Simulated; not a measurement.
Input file:

```
crystal:
  lattice:
    - [3.825, 0.0, 0.0]
    - [-1.9125, 3.3125471695, 0.0]
    - [0.0, 0.0, 28.0]
  atoms:
    - { symbol: Si, position: [0.3333333333, 0.6666666667, 0.5101964286] }
    - { symbol: Ge, position: [0.6666666667, 0.3333333333, 0.4898035714] }
  periodic: [true, true, false]
basis:
  ecutwfc: 420
kpoints:
  mp_grid: { grid: [12, 12, 1] }
hamiltonian:
  xc: pbe
  dispersion: d3bj
scf:
  occupations: { method: gaussian, width: 0.1 }
output:
  forces: true
  stress: true
  eigenvalues: true
  write_density: true
  write_potential: true
  elf: true
  volumetric_format: npy
```

Run with:

```sh
dft run input.yaml --threads 1 --pin off --max-ram 3072MiB --backend cpu --events-out ev --progress --plain --runs-dir out
```

Computed with DFT PBE+D3(BJ), scalar-relativistic, plane waves, PAW.

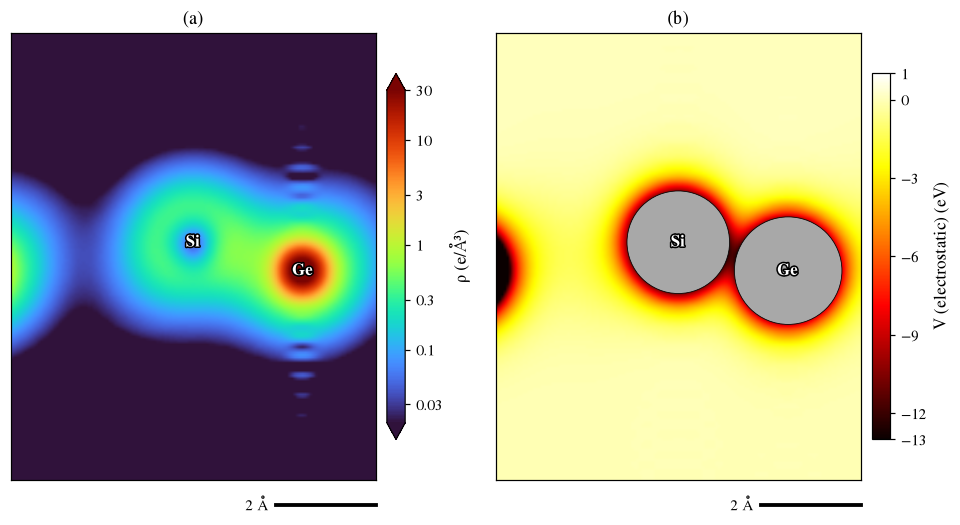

SiGe (slab). (a) valence electron density; (b) electrostatic potential (local pseudopotential plus Hartree) felt by an electron on the (110) plane of the calculation cell, a cut from vacuum to vacuum. Grey discs cover the atomic cores in the potential map.

Core electrons are frozen (PAW), and the valence fields are smoothed inside the atomic spheres.

What does the map show?

- The plane passes through Si and Ge nuclei.
- Si–Ge (2.28 Å): the density is about 0.63 e/Å³ at the midpoint.
- The density dies away to nearly zero in the vacuum.
- Outside the cores the potential energy rises away from the atoms and is highest in the vacuum; its zero is arbitrary.

Cost: the PBE+D3(BJ) single point behind this (2 atoms in its input) took 14 s (wall time) on one thread of Arm Neoverse V1, with a peak memory of 0.47 GiB. The host was shared, so the time is rough. The program was a development build.
